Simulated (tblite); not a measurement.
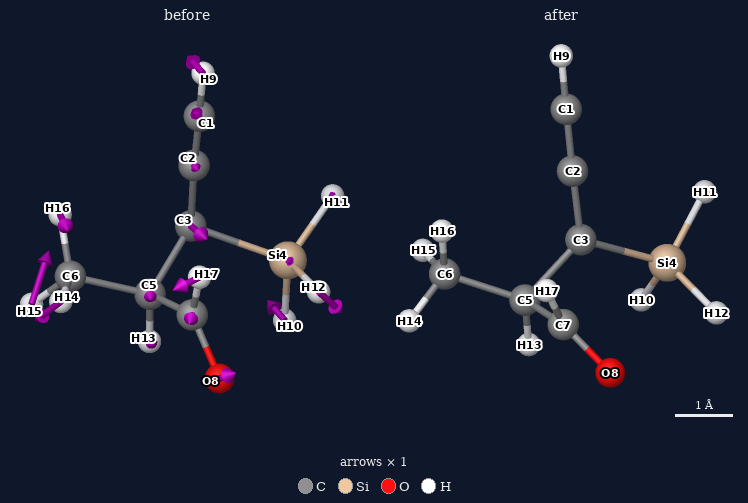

The structure of C6H9OSi (multiplicity 2) before (left) and after (right) a relaxation, at one scale. The purple arrows give the displacements, at their true length.

The picture is a ball-and-stick view, seen at a tilt.

Level of theory: GFN2-xTB geometry optimisation, gas phase in tblite 0.8.0. 

Q: What changed between the two?

A: H15 moves most after the best rigid fit: 1.04 Å. By element the largest moves are H 1.04 Å, C 0.65 Å, O 0.47 Å, Si 0.14 Å. Some distances before and after: C2–C3 1.479 → 1.371 Å, C3–C5 1.529 → 1.492 Å, C5–H13 1.125 → 1.092 Å, C6–H14 1.120 → 1.088 Å. Bond angles that change, for instance: Si4–C3–C5 104.8° → 119.3°, C3–C5–C7 105.5° → 93.7°, C2–C3–Si4 109.8° → 121.0°. Among other motions, groups turn about C5–C6 by about 45°, C5–C7 by about 25°. Over 133 geometry steps the energy falls by 28.1 kcal/mol.

Run time: the GFN2-xTB geometry optimisation behind this (17 atoms in its input) took 0.98 s on one thread of Arm Neoverse V1, with a peak memory of 0.24 GiB. The host was shared with other jobs.
